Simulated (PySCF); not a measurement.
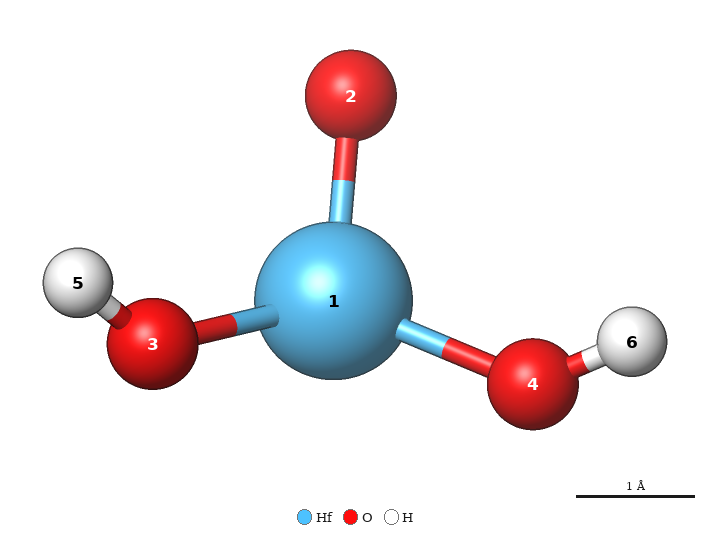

Atoms carry their numbers in the input. Charge 0, singlet. Computed geometry: PBE0/def2-SVP with core potentials optimisation.

What are the angles O2–Hf1–O3, O3–Hf1–O4, Hf1–O3–H5?

```csv
angle,degrees
O2–Hf1–O3,109.7
O3–Hf1–O4,113.8
Hf1–O3–H5,136.5
```

The search tried a few shapes and spins; others may lie lower.

The calculation behind this (6 atoms in its input) took 94 s of wall time on 2 threads of Arm Neoverse N1. The host was shared with other jobs, which can slow a run.
